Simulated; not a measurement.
**Run report: Yb5Ag10Si11, single-point calculation**

Yb5Ag10Si11 (defect cell, 26 atoms in the cell), set up with DFT, PBE, plane waves, PAW.

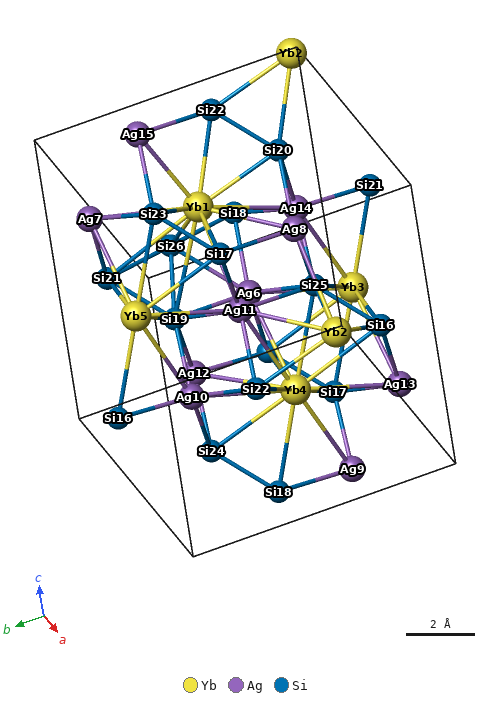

Figure 1. The structure as given in the input (ball-and-stick view of the cell of the calculation, seen at an oblique angle; atoms are numbered from 1 in the order of the input). An atom can appear more than once, as a periodic image.

**The input**
```yaml
crystal:
  lattice:
    - [-6.3027284147, 2.1009094716, -5.344764718]
    - [-2.1009094716, -6.3027284147, 5.344764718]
    - [2.1009094716, 6.3027284147, 5.344764718]
  atoms:
    - { symbol: Yb, position: [0.3236658134, 0.5551043592, 0.771850575] }
    - { symbol: Yb, position: [0.074669396, 0.0477157299, 0.0302981703] }
    - { symbol: Yb, position: [0.8016473856, 0.202407765, 0.6025365897] }
    - { symbol: Yb, position: [0.5967100486, 0.4003895736, 0.1996716984] }
    - { symbol: Yb, position: [0.1991850281, 0.8013971419, 0.4010921466] }
    - { symbol: Ag, position: [0.6992080264, 0.5466832198, 0.6464150374] }
    - { symbol: Ag, position: [0.3003524415, 0.9460456794, 0.8477306607] }
    - { symbol: Ag, position: [0.0980258861, 0.1468828033, 0.4445750271] }
    - { symbol: Ag, position: [0.8976689736, 0.3417894941, 0.0448316004] }
    - { symbol: Ag, position: [0.5007008834, 0.7467019093, 0.2430321408] }
    - { symbol: Ag, position: [0.3002967094, 0.4558825943, 0.3576428705] }
    - { symbol: Ag, position: [0.8977008604, 0.8561947936, 0.5592700506] }
    - { symbol: Ag, position: [0.699181387, 0.0561989824, 0.1559064859] }
    - { symbol: Ag, position: [0.500687983, 0.2610206407, 0.7573772081] }
    - { symbol: Ag, position: [0.0980672009, 0.656848198, 0.9544759013] }
    - { symbol: Si, position: [0.4073633358, 0.9935660047, 0.2016923785] }
    - { symbol: Si, position: [-0.0090377765, 0.3937873232, 0.3850268116] }
    - { symbol: Si, position: [0.8058078783, 0.5897739342, 1.0008038794] }
    - { symbol: Si, position: [0.5925375434, 0.7944241996, 0.5828509105] }
    - { symbol: Si, position: [0.1991889594, 0.1927214765, 0.7924044063] }
    - { symbol: Si, position: [0.5925792804, 0.0130162686, 0.801391973] }
    - { symbol: Si, position: [0.1992042967, 0.4102453845, 0.0099123815] }
    - { symbol: Si, position: [-0.0089763688, 0.6093146323, 0.6005245872] }
    - { symbol: Si, position: [0.8058034569, 0.8083239847, 0.2193330409] }
    - { symbol: Si, position: [0.4073637966, 0.2090254305, 0.4171882819] }
    - { symbol: Si, position: [0.6991858567, 0.8014796992, 0.9011841589] }
basis:
  ecutwfc: 420
  xc_grid: 2
kpoints:
  mp_grid: { grid: [3, 3, 3], shift: [0.0, 0.0, 0.0] }
hamiltonian:
  xc: pbe
scf:
  occupations: { method: gaussian, width: 0.05 }
  max_iter: 50
output:
  forces: true
  eigenvalues: true
ENCUT: 60
```

Machine: 8 threads of Intel Xeon @ 2.90GHz (Ice Lake), 32 GiB of memory available, shared host.

Launch command:
```bash
dft run input.yaml --threads 8 --pin off --max-ram 14336MiB --backend cpu --events-out ev --progress --plain --runs-dir out
```

**What the program printed**
```
Error: YAML parse error: error: line 46 column 1: unknown field `ENCUT`, expected one of crystal, accuracy, basis, kpoints, hamiltonian, magnetization, projection, total_charge, correlation, batch, efield, external_charges, scf, relax, neb, saddle, md, ramp, phonons, dielectric, real_time, elastic, magnetic_configurations, gw, evaluate, workflow, output, checkpoint, execution
  --> <input>:46:1
   |
44 |   forces: true
45 |   eigenvalues: true
46 | ENCUT: 60
   | ^ unknown field `ENCUT`, expected one of crystal, accuracy, basis, kpoints, hamiltonian, magnetization, projection, total_charge, correlation, batch, efield, external_charges, scf, relax, neb, saddle, md, ramp, phonons, dielectric, real_time, elastic, magnetic_configurations, gw, evaluate, workflow, output, checkpoint, execution
```

**What the run reported**

```tsv
quantity	value
outcome	refused by the program
```

This input holds a deliberate fault: a keyword of another program (`ENCUT`). The program refused the input: “YAML parse error: error: line 46 column 1: unknown field `ENCUT`, expected one of crystal, accuracy, basis, kpoints, hamiltonian, magnetization, projection, total_charge, correlation, batch, efield, external_charges, scf, relax, neb, saddle, md, ramp, phonons, dielectric, real_time, elastic, magnetic_configurations, …”

The run behind this (26 atoms in its input) lasted 0.02 s of wall time on 8 threads of Intel Xeon Platinum 8375C (Ice Lake). The machine was shared, and the program was a development build.
